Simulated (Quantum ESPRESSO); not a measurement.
# Atoms in SnCl₂

SnCl₂ in the trigonal space group P3̄m1, a = 4.172 Å and c = 6.155 Å. This is the relaxed structure, by PBEsol in Quantum ESPRESSO.

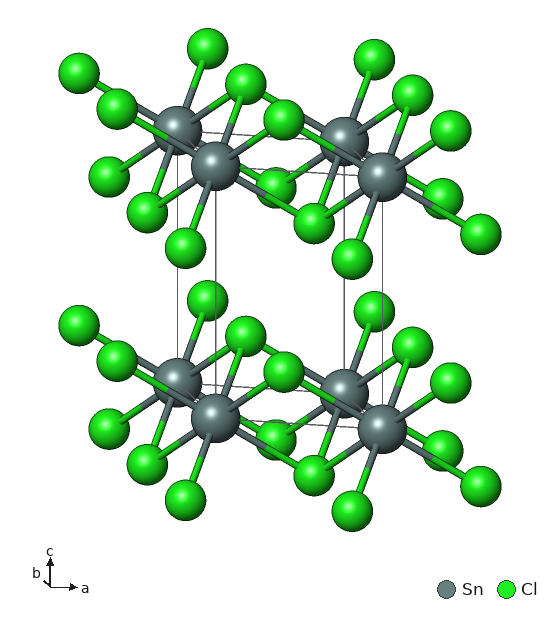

The frame is the conventional cell. Atoms beyond the cell are drawn where they complete the neighbours of those inside.

**By how many Cl atoms is Sn surrounded, and in which shape?** Six Cl, at the corners of an octahedron, 2.84 Å away.

**And seen from Cl: to which atoms is it bound?** To three Sn.

**Which formula do these two numbers give?** Each Sn has 6 bonds to Cl and each Cl has 3 to Sn, so there are 6/3 = 2 Cl for each Sn: SnCl₂.

This arrangement was built for the calculation; it isn't taken from a measured crystal.

Cost of the run (Quantum ESPRESSO's pw.x, cell relaxation, PBEsol, SnCl2, 3 atoms, k-mesh 9×9×4, cutoff 72 Ry): 7.1 min of wall time on 4 MPI ranks of Arm Neoverse V1, shared host.

[This study's Quantum ESPRESSO runs used version 7.5.]
